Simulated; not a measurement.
# Stack of Sc2CS2 MXene under Zr2N(OH)2 MXene, unshifted in a perpendicular field

Aim: how the stack of Sc2CS2 MXene under Zr2N(OH)2 MXene, unshifted screens a field along its normal, and what the field does to its bands. A positive field points along +c.

Program: an electronic-structure code. Level of theory: plane-wave DFT, PBE-D4, built-in PAW. Results are calculated unless marked as measured.

## 1. The starting structure

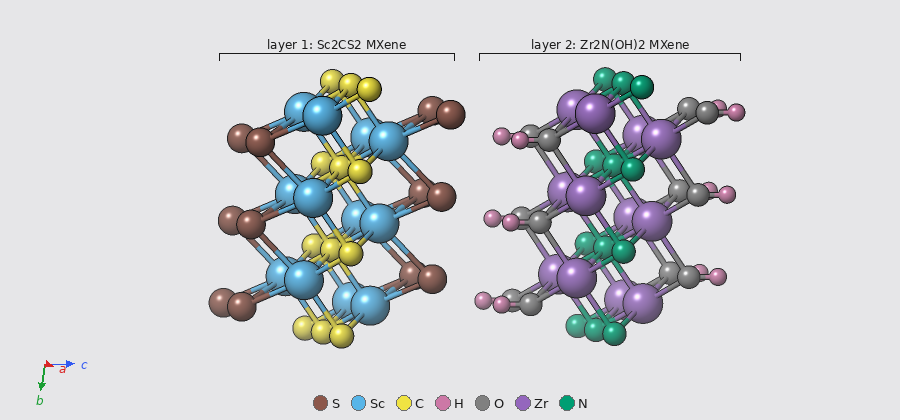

Start, viewed from the side, with the c axis across the page; sulfur brown, scandium blue, carbon yellow, hydrogen pink, oxygen grey, zirconium purple, nitrogen teal. 2×3×1 cells are drawn. Some periodic images of atoms are drawn too.

The cell holds 12 atoms: 2 S, 2 Sc, 1 C, 2 H, 2 O, 2 Zr and 1 N. Cell: a = 3.222 Å, b = 3.222 Å, c = 62.551 Å, α = 90.0°, β = 90.0°, γ = 120.0°. Regions: layer 1: Sc2CS2 MXene, 5 atoms (2 S, 2 Sc and 1 C); layer 2: Zr2N(OH)2 MXene, 7 atoms (2 H, 2 O, 2 Zr and 1 N). Vacuum lies along c.

## 2. Relaxation

The starting cell is a guess, so the in-plane lattice and the atoms are relaxed first, with the slab cut off from its images along the normal.

The input, input.yaml:

```yaml
crystal:
  lattice:
    - [3.22179, 0.0, 0.0]
    - [-1.610895, 2.7901519857, 0.0]
    - [0.0, 0.0, 62.5510007172]
  atoms:
    - { symbol: S, position: [0.3333333333, 0.6666666667, 0.3740947344] }
    - { symbol: Sc, position: [0.6666666667, 0.3333333333, 0.4026358257] }
    - { symbol: C, position: [0.0, 0.0, 0.4229860231] }
    - { symbol: Sc, position: [0.3333333333, 0.6666666667, 0.4433362206] }
    - { symbol: S, position: [0.6666666667, 0.3333333333, 0.4718773119] }
    - { symbol: H, position: [0.3333333333, 0.6666666667, 0.5142427412] }
    - { symbol: O, position: [0.3333333333, 0.6666666667, 0.5299099566] }
    - { symbol: Zr, position: [0.6666666667, 0.3333333333, 0.5497779288], spin: 1.0 }
    - { symbol: "N", position: [0.0, 0.0, 0.5700740034] }
    - { symbol: Zr, position: [0.3333333333, 0.6666666667, 0.590370078], spin: 1.0 }
    - { symbol: O, position: [0.6666666667, 0.3333333333, 0.6102380502] }
    - { symbol: H, position: [0.6666666667, 0.3333333333, 0.6259052656] }
  periodic: [true, true, false]
magnetization:
  spin_polarized: true
kpoints:
  mp_grid: { grid: [12, 12, 1] }
hamiltonian:
  xc: pbe
  dispersion: d4
scf:
  occupations: { method: fermi_dirac, width: 0.05 }
  convergence: { dr2_threshold: 1.0e-09 }
relax:
  f_tol: 0.004
  max_steps: 90
  cell: {}
output:
  write_potential: true
  write_density: true
  volumetric_format: npy
```

Command:

```bash
dft run input.yaml --threads 4 --pin off --max-ram 12288MiB --backend cpu --events-out ev --progress --plain --runs-dir out
```

Numbers of over 12 decimals in the logs are rounded to 6 here.

The log of the run:

```text
Warning: relax.cell: scf.convergence.dr2_threshold = 1e-9 eV is looser than the 1.8096434871e-10 eV advised for a relaxation that steers and ends on the stress (1e-10 eV for each atom of the cell: 12, times the square of relax.cell.stress_2d_tol = 0.05 N/m over 25.8 Å (the atoms' height at the walk's start and 5 Å past either face), 1.942e-2 GPa, over a crystal's default 0.05). What an SCF threshold leaves in a stress goes as its square root, and in the free energy as the threshold itself, and one threshold admits the most on a small cell: [figures from the program's tests cut] Set scf.convergence.dr2_threshold to 1.8096434871e-10 eV or tighter. [rest of the remark cut]
Engine: dft, aarch64-unknown-linux-gnu
Pseudopotentials: kind: paw
Pseudopotential: S, paw, valence charge 6, recommended cutoff 420 eV (normal), S.paw
Pseudopotential: Sc, paw, valence charge 11, recommended cutoff 420 eV (normal), Sc.paw
Pseudopotential: C, paw, valence charge 4, recommended cutoff 420 eV (normal), C.paw
Pseudopotential: H, paw, valence charge 1, recommended cutoff 420 eV (normal), H.paw
Pseudopotential: O, paw, valence charge 6, recommended cutoff 420 eV (normal), O.paw
Pseudopotential: Zr, paw, valence charge 12, recommended cutoff 420 eV (normal), Zr.paw
Pseudopotential: N, paw, valence charge 5, recommended cutoff 420 eV (normal), N.paw
Functional definition: PBE
  parameter kappa = 0.804
  parameter beta = 0.066725
  exchange = pbe_x(kappa = kappa, mu = beta*pi^2/3)
  correlation = pbe_c(beta = beta)
Crystal: 12 atoms, lattice volume = 562.289 Å³
Basis set: ecut = 420 eV, 11225 PW (Γ), exchange–correlation on 48×48×864 points (8 copies of the dense FFT grid, shifted against one another)
Bands: 54, of which v1, the nominal top of the filled ones, is band 41 counted from 1 (40 counted from 0)
Symmetry: 6 space group operations
Space group: P3m1 (ITA 156), of the structure as read, at distance tolerance 8.3e-5 Å
Magnetic group: BNS 156.49 (UNI 1279), of the structure as read, at distance tolerance 8.3e-5 Å
k-points: 19 of 144 (time reversal used)
Non-local potential: S, projectors of the file, l = 0: 2, l = 1: 2, l = 2: 2
Non-local potential: Sc, projectors of the file, l = 0: 3, l = 1: 2, l = 2: 3, l = 3: 1
Non-local potential: C, projectors of the file, l = 0: 2, l = 1: 2, l = 2: 1
Non-local potential: H, projectors of the file, l = 0: 2, l = 1: 1
Non-local potential: O, projectors of the file, l = 0: 2, l = 1: 2, l = 2: 1
Non-local potential: Zr, projectors of the file, l = 0: 3, l = 1: 2, l = 2: 2, l = 3: 2
Non-local potential: N, projectors of the file, l = 0: 2, l = 1: 2, l = 2: 1
PAW form: soft (Blöchl's): semilocal exchange-correlation on the pseudo side does not see the compensation charge
PAW one-centre angular grid: S, 110 points (default); XC on 64 Gauss nodes
PAW one-centre angular grid: Sc, 590 points (default); XC on 64 Gauss nodes
PAW one-centre angular grid: C, 110 points (default); XC on 64 Gauss nodes
PAW one-centre angular grid: H, 110 points (default); XC on 64 Gauss nodes
PAW one-centre angular grid: O, 110 points (default); XC on 64 Gauss nodes
PAW one-centre angular grid: Zr, 590 points (default); XC on 64 Gauss nodes
PAW one-centre angular grid: N, 110 points (default); XC on 64 Gauss nodes
Starting moments: Σ|m| = 2 μB on 2 of 12 sites
Initial wavefunctions: pseudopotential atomic-orbital guess
Functional: x = pbe(κ = 0.804, μ = 0.219515), c = pbe(β = 0.066725)
SCF iter   1: F=—  HF=-16269.254133 eV  |F-HF|=—  |Δ(HF+E_count)|=         —  Δρ=3.41e-2 (↑3.41e-2 ↓3.27e-2)  dr2=1.44e2  dr2_m=2.00e-1  M=0.401 μB ∫|m|=0.559 μB  β_m=0.30  ethr=3.10e-3  ⟨swp⟩=10.8  Hψ=13476  notcnv=0  defer=22
Mixer restart at iter 1: flushing history
preconditioner: auto → LDOS  [metal: Δε(μ)=0.045 eV  Ē_g=9.539 eV  σ=0.050 eV  W_gap=0.21  n_scr=38 (ndim 8)  ℏωp=10.5 eV  f_vac=0.698  D(μ)=4.28/eV (n_scr^D=22)]
spin=Collinear: LDOS preconditioning applied to the charge; magnetization (m = ρ↑ − ρ↓) channel mixes plain (no charge-response kernel on spin).
SCF iter   2: F=—  HF=-16259.077230 eV  |F-HF|=—  |Δ(HF+E_count)|=    1.02e1  Δρ=1.37e-2 (↑1.37e-2 ↓1.13e-2)  dr2=6.23e1  dr2_m=9.19e-2  M=0.425 μB ∫|m|=0.564 μB  β_m=0.37  ethr=3.10e-3  ⟨swp⟩=6.6  Hψ=5456  notcnv=0  defer=218
SCF iter   3: F=—  HF=-16258.309952 eV  |F-HF|=—  |Δ(HF+E_count)|=   7.67e-1  Δρ=9.21e-3 (↑9.21e-3 ↓8.13e-3)  dr2=4.81e1  dr2_m=2.44e-2  M=0.350 μB ∫|m|=0.458 μB  β_m=0.44  ethr=3.10e-3  ⟨swp⟩=15.0  Hψ=10860  notcnv=0  defer=239
SCF iter   4: F=—  HF=-16257.713633 eV  |F-HF|=—  |Δ(HF+E_count)|=   5.96e-1  Δρ=5.44e-3 (↑5.44e-3 ↓4.50e-3)  dr2=3.61e0  dr2_m=1.57e-2  M=0.237 μB ∫|m|=0.360 μB  β_m=0.61  ethr=3.10e-3  ⟨swp⟩=6.4  Hψ=4275  notcnv=0  defer=212
SCF iter   5: F=—  HF=-16259.169665 eV  |F-HF|=—  |Δ(HF+E_count)|=    1.46e0  Δρ=6.17e-3 (↑6.17e-3 ↓5.71e-3)  dr2=3.03e2  dr2_m=4.25e-3  M=0.147 μB ∫|m|=0.232 μB  β_m=0.32  ethr=3.10e-3  ⟨swp⟩=11.4  Hψ=7648  notcnv=0  defer=229  recentre
SCF iter   6: F=—  HF=-16257.622204 eV  |F-HF|=—  |Δ(HF+E_count)|=    1.55e0  Δρ=1.90e-3 (↑1.90e-3 ↓1.43e-3)  dr2=7.76e-1  dr2_m=3.47e-3  M=0.163 μB ∫|m|=0.234 μB  β_m=0.42  ethr=3.10e-3  ⟨swp⟩=7.2  Hψ=4148  notcnv=0  defer=197
SCF iter   7: F=—  HF=-16257.631626 eV  |F-HF|=—  |Δ(HF+E_count)|=         —  Δρ=8.40e-4 (↑8.40e-4 ↓8.12e-4)  dr2=3.42e-1  dr2_m=1.80e-3  M=0.042 μB ∫|m|=0.095 μB  β_m=0.42  ethr=9.58e-4  ⟨swp⟩=5.8  Hψ=3488  notcnv=0  defer=197
SCF iter   8: F=—  HF=-16257.632377 eV  |F-HF|=—  |Δ(HF+E_count)|=   7.52e-4  Δρ=5.43e-4 (↑5.10e-4 ↓5.43e-4)  dr2=1.81e-1  dr2_m=7.22e-4  M=0.029 μB ∫|m|=0.069 μB  β_m=0.65  ethr=4.22e-4  ⟨swp⟩=4.8  Hψ=3043  notcnv=0  defer=194
SCF iter   9: F=—  HF=-16257.630030 eV  |F-HF|=—  |Δ(HF+E_count)|=   2.35e-3  Δρ=2.82e-4 (↑2.79e-4 ↓2.82e-4)  dr2=5.60e-2  dr2_m=4.30e-6  M=0.008 μB ∫|m|=0.036 μB  β_m=0.80  ethr=2.23e-4  ⟨swp⟩=4.4  Hψ=2853  notcnv=0  defer=207
SCF iter  10: F=—  HF=-16257.631192 eV  |F-HF|=—  |Δ(HF+E_count)|=   1.16e-3  Δρ=2.08e-4 (↑1.98e-4 ↓2.08e-4)  dr2=2.56e-2  dr2_m=3.43e-6  M=0.004 μB ∫|m|=0.025 μB  β_m=0.72  ethr=6.92e-5  ⟨swp⟩=3.9  Hψ=2918  notcnv=0  defer=181
SCF iter  11: F=—  HF=-16257.632362 eV  |F-HF|=—  |Δ(HF+E_count)|=   1.17e-3  Δρ=9.13e-5 (↑9.13e-5 ↓8.43e-5)  dr2=5.61e-2  dr2_m=2.33e-6  M=0.004 μB ∫|m|=0.020 μB  β_m=0.50  ethr=3.16e-5  ⟨swp⟩=2.9  Hψ=2413  notcnv=0  defer=178
[...]
iter 11 met the thresholds in force, and the SCF goes on: an eigenvalue changes by 1.40 meV, over its tolerance of 0.05 meV (output.eigenvalues, Limitations)
SCF iter  11: F=-16258.358179 eV  HF=-16258.358179 eV  |F-HF|=1.22e-8  |Δ(HF+E_count)|=   1.12e-8  Δρ=1.06e-8 (↑1.06e-8 ↓1.06e-8)  dr2=1.32e-11  dr2_m=1.77e-17  M=0.000 μB ∫|m|=0.000 μB  β_m=0.85  ethr=1.23e-12  ⟨swp⟩=12.3  Hψ=10693  notcnv=0
iter 12 met the thresholds in force, and the SCF goes on: an eigenvalue changes by 0.10 meV, over its tolerance of 0.05 meV (output.eigenvalues, Limitations)
SCF iter  12: F=-16258.358179 eV  HF=-16258.358179 eV  |F-HF|=1.23e-9  |Δ(HF+E_count)|=   1.11e-8  Δρ=9.00e-9 (↑9.00e-9 ↓8.99e-9)  dr2=8.94e-11  dr2_m=4.27e-18  M=0.000 μB ∫|m|=0.000 μB  β_m=1.00  ethr=1.00e-12  ⟨swp⟩=9.4  Hψ=10124  notcnv=0
Mixer restart at iter 12: flushing history
SCF iter  13: F=-16258.358179 eV  HF=-16258.358179 eV  |F-HF|=3.92e-7  |Δ(HF+E_count)|=   4.47e-9  Δρ=3.50e-7 (↑3.50e-7 ↓3.50e-7)  dr2=3.95e-7  dr2_m=6.38e-19  M=0.000 μB ∫|m|=0.000 μB  β_m=1.00  ethr=1.00e-12  ⟨swp⟩=2.0  Hψ=2681  notcnv=0  κ⁻¹=1.0e0(r=1)
SCF iter  14: F=-16258.358179 eV  HF=-16258.358179 eV  |F-HF|=2.91e-10  |Δ(HF+E_count)|=   2.76e-9  Δρ=3.09e-8 (↑3.09e-8 ↓3.09e-8)  dr2=3.89e-10  dr2_m=9.35e-19  M=0.000 μB ∫|m|=0.000 μB  β_m=1.00  ethr=1.00e-12  ⟨swp⟩=2.1  Hψ=2550  notcnv=0  κ⁻¹=2.7e-4(r=2)
SCF iter  15: F=-16258.358179 eV  HF=-16258.358179 eV  |F-HF|=4.11e-10  |Δ(HF+E_count)|=  4.38e-10  Δρ=1.56e-8 (↑1.56e-8 ↓1.56e-8)  dr2=4.47e-11  dr2_m=3.99e-19  M=0.000 μB ∫|m|=0.000 μB  ethr=1.00e-12  ⟨swp⟩=8.3  Hψ=11117  notcnv=0
the starting moments were not kept: the SCF closed with an absolute magnetisation of 2.5e-9 μB, where they sum to 2 μB in size (2 sites). That is at most 0.1 of that sum. Measured as dr2_m measures the in/out step, that magnetisation stands 7.2e-19 eV from none, at or under the dr2_threshold of 1.0e-9 eV: it is no larger than a step whose dr2_m would equal this threshold.
SCF 18 converged in 15 iterations: F = -16258.358179 eV  dr2 = 4.47e-11
relax step  18: F+E_penalty+E_count = -16258.35817930 eV  Δ(F+E_penalty+E_count) = -1.243e-3 eV  max|allowed force component| = 1.017e-3 eV/Å  Δτ_max = 0.0000 Å  P = +0.012 N/m  Ω = 604.136 Å³  fix = [c, alpha, beta]  reactions: c +0.000 N/m  stress off target by 1.15e-2 N/m on what of the cell is left free  SCF on the basis re-selected at this cell (its energy is not comparable with the rows above)  (15 SCF iters)
basis re-selected at this cell: Δ(F+E_penalty+E_count) = -1.243e-3 eV, ΔP = +0.009 N/m vs the last step (what re-selecting the basis moved, of the pressure what is left beyond the Pulay correction that the steps carried, after the strain that the cell walked since its last selection, with what the two solves' SCF thresholds leave and, on support functions, any second-order correction that the steps lacked; it is no m [...]
WARN: The output density's exchange-correlation potential varies sharply where the density is thin. Do not read a vacuum level from v_tot or v_xc, or from such a field of the output density. On a cell that repeats whose density bears no net charge and no dipole along the vacuum's axis use v_es (v_loc + v_h of the components); under efield.dipole_correction with no amplitude use v_es + v_field, which holds any externa [...]
SCF converged after 15 iterations
an eigenvalue changed by more than its tolerance at an iteration that met the thresholds in force, so the SCF went on 2 times, its first undamped step at iteration 12: the last check found none over its tolerance
Magnetization: 0.0000 μB (40.5000 up, 40.5000 down)
Absolute magnetization: 0.0000 μB (∫|ρ↑−ρ↓|, with the PAW one-centre terms)
Spin contamination: 0.0000 ħ² per cell (⟨S²⟩ above its minimum at these occupations)
Per-site moments (μB) at R_I (Å): [(-1.9081223205361553e-10, 1.041458), (-2.1098355147052053e-11, 0.970996), (9.589041697723157e-10, 0.961578), (-1.3798778453786467e-11, 0.961578), (9.206887753428478e-11, 0.990972), (-9.258897350769745e-12, 0.414833), (1.5410452327232e-11, 0.414833), (-6.370664608860122e-11, 0.920521), (4.445950157361393e-11, 0.931874), (-1.116333531363917e-10, 0.931874), (1.2056086969074508e-11, 0.401728), (1.6255674273259039e-12, 0.401728)]
Free energy (F): -16258.358179 eV
Harris-Foulkes:  -16258.358179 eV  (|F-HF|=4.11e-10)
Internal energy: -16258.314167 eV  (E = F + TS)
E sigma→0 (E₀):  -16258.336173 eV
Entropy (-TS):   -0.044012 eV (-3.668 meV/atom)
Fermi energy:    -4.570093 eV
--- Per-component energies (eV) ---
  E_band       = -1736.748780
  E_kinetic    = 2009.464911
  E_local      = -661235.784250  (includes V_loc(G=0)·N_el)
  E_nonlocal   = 547.549432
  E_hartree    = 329305.123196
  E_xc         = -1005.728331
  E_vxc        = -1170.426354  (∫ρ·V_xc dr)
  E_paw        = -9561.200004  (= ΣΔE_a)
  E_vpaw       = -497.804827  (= ΣTr[D̂ρ^β])
  E_aug_tail   = 0.002758  (compensation charges beyond the density's cutoff)
  E_ewald      = 323684.808705
  E_disp       = -2.550586  (pairwise vdW)
  E_smearing   = -0.044012  (= −TS)
  E_closure    = -0.000000  (closes the sum)
  Σ components = -16258.358179   (vs F -16258.358179, Δ=0.00e0)
--- Forces (eV/Å), atoms counted from 1 ---
  atom   1  S      0.00000000    -0.00000000    -0.00005164
  atom   2  Sc     0.00000000     0.00000000    -0.00008014
  atom   3  C      0.00000000    -0.00000000     0.00023459
  atom   4  Sc     0.00000000    -0.00000000     0.00007070
  atom   5  S      0.00000000     0.00000000    -0.00024641
  atom   6  H      0.00000000    -0.00000000     0.00049913
  atom   7  O      0.00000000    -0.00000000    -0.00101649
  atom   8  Zr     0.00000000    -0.00000000     0.00001327
  atom   9  N      0.00000000     0.00000000     0.00025943
  atom  10  Zr    -0.00000000    -0.00000000    -0.00002295
  atom  11  O      0.00000000     0.00000000     0.00037589
  atom  12  H      0.00000000     0.00000000    -0.00003439
  max |Σ_I F_I| component: 9.88e-7 eV/Å
--- 2D stress c σ (N/m, compression-positive) ---
        0.011533       0.000000      -0.000000
       -0.000000       0.011533       0.000000
       -0.000000       0.000000       0.000000
  P = ½ c Tr σ = 0.0115 N/m
--- Band table (eV; the first three rows and the last of 38) ---
  k-point 0 ↑: bands = [... 37 lower, -4.7890, -4.6312, -4.3969, -4.3969, -4.1876, -3.2022, -3.1662, -3.1662, ... 9 higher]
  k-point 1 ↑: bands = [... 37 lower, -4.6959, -4.6541, -4.4456, -4.3778, -4.1305, -3.7173, -3.3782, -2.9545, ... 9 higher]
  k-point 2 ↑: bands = [... 37 lower, -4.8118, -4.6040, -4.4326, -4.3303, -4.2706, -3.9913, -3.7675, -2.6485, ... 9 higher]
  k-point 18 ↓: bands = [... 37 lower, -5.9200, -5.6373, -5.2333, -4.4119, -4.1600, -4.0485, -1.8544, -1.7223, ... 9 higher]
  the weakly bound empty levels are not read free of the cell's end (no_gap_told)
--- Relaxed structure (16 steps of the walk, 16 accepted, 2 SCFs on fresh bases) ---
  F+E_penalty+E_count = -16258.35817930 eV   max|allowed force component| = 1.017e-3 eV/Å   (the final SCF, on the basis selected at the relaxed cell)
  cell:  # Å, volume = 604.1363 Å³
    - [3.339527, 8.71432307234137e-18, 0]
    - [-1.669764, 2.892116, 0]
    - [0, 0, 62.5510007172]
  atoms:
    - { symbol: S, position: [0.333333, 0.666667, 0.388958] }
    - { symbol: Sc, position: [0.666667, 0.333333, 0.415016] }
    - { symbol: C, position: [1.9570143060181936e-17, 0, 0.436605] }
    - { symbol: Sc, position: [0.333333, 0.666667, 0.457550] }
    - { symbol: S, position: [0.666667, 0.333333, 0.483722] }
    - { symbol: H, position: [0.333333, 0.666667, 0.506633] }
    - { symbol: O, position: [0.333333, 0.666667, 0.522711] }
    - { symbol: Zr, position: [0.666667, 0.333333, 0.540673] }
    - { symbol: N, position: [-1.465748193412352e-17, 0, 0.559874] }
    - { symbol: Zr, position: [0.333333, 0.666667, 0.578695] }
    - { symbol: O, position: [0.666667, 0.333333, 0.599720] }
    - { symbol: H, position: [0.666667, 0.333333, 0.615290] }
```

The job ended after 16 min (4 threads of Arm Neoverse V1, shared host; peak memory 1.8 GiB).

Relaxation path:

```csv
step,energy less that of the first step (eV),largest force component (eV/Å),volume (Å³)
1,0.0000,2.2095,562.29
2,-0.2688,1.4830,575.18
3,-0.4387,0.5033,580.17
4,-0.5705,0.4272,581.38
5,-0.6568,0.2161,589.08
6,-0.7001,0.2670,592.29
7,-0.7042,0.3513,600.91
8,-0.7097,0.0874,599.87
9,-0.7099,0.0402,600.65
10,-0.7097,0.0221,601.35
11,-0.7097,0.0094,601.50
12,-0.7097,0.0008,601.43
13*,-0.7384,0.0057,601.43
14,-0.7378,0.0247,604.13
15,-0.7377,0.0137,604.21
16,-0.7378,0.0062,604.14
17,-0.7378,0.0008,604.14
18*,-0.7390,0.0010,604.14
```

Relaxation steps marked * repeat the geometry before them on a plane-wave basis chosen anew for their cell, so energy and pressure can jump there.

The run keeps the 6 symmetry operations that it works with, so distortions that break them were not tested.

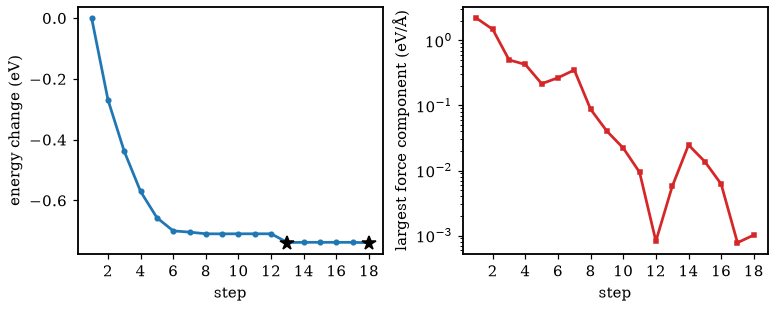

Energy and largest force along the relaxation. Stars mark steps on a basis chosen anew.

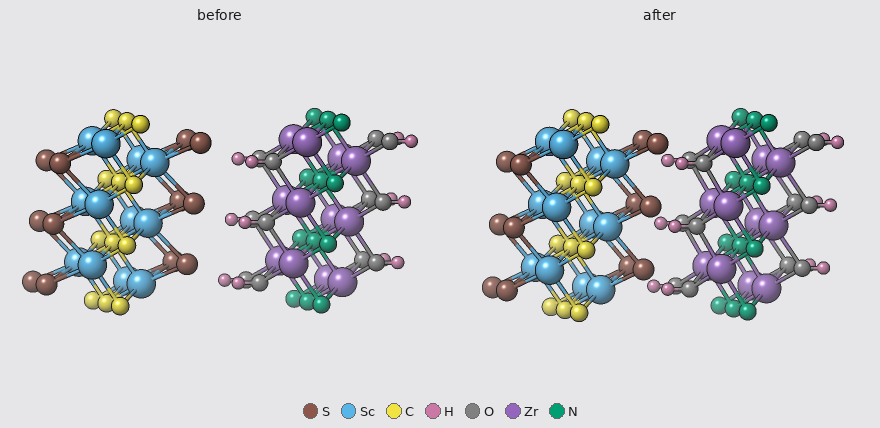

Before and after, at one scale.

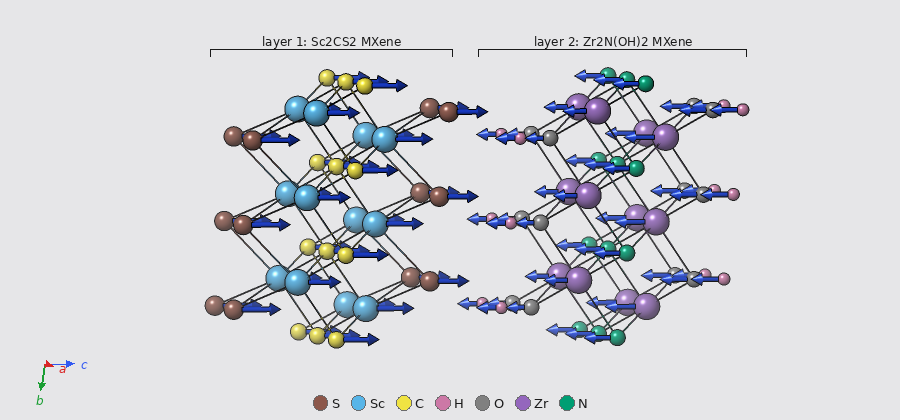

Displacements in the relaxation, exaggerated, measured against the changing cell; the longest in the cell stands for 0.93 Å. 2×3×1 cells are drawn. Some periodic images of atoms are drawn too.

```csv
cell as run,before,after,change
a (Å),3.222,3.340,+3.7 %
b (Å),3.222,3.340,+3.7 %
```

The atoms that moved most (Å, along periodic axes as changes of fractional coordinates times the final cell, across vacuum about the mean position):

```csv
atom,dx,dy,dz,length
S1,0.000,0.000,0.930,0.930
Sc4,0.000,0.000,0.889,0.889
C3,0.000,0.000,0.852,0.852
Sc2,0.000,0.000,0.774,0.774
S5,0.000,0.000,0.741,0.741
Zr10,0.000,0.000,-0.730,0.730
H12,0.000,0.000,-0.664,0.664
O11,0.000,0.000,-0.658,0.658
```

This step gave:

| Item | Value |
| --- | --- |
| energy at zero smearing | -16258.3362 eV |

The lattice constant a goes from 3.222 to 3.340 Å.

(Part 1 of 4 ends here.)

[Logs are printed without paths, hosts, clocks, repeated set-up lines and the standing remarks that a program may print on its own settings, such as how far it seeks lower states.]

[Hosts, paths, dates, database ids (printed as entryN), source tags and the programs' standing remarks are cut or masked in the printed files.]

[Maps of the electrostatic potential energy from the program leave out the sawtooth potential of an applied field or a dipole correction, so their vacuum need not be flat; planar profiles and work functions include it.]
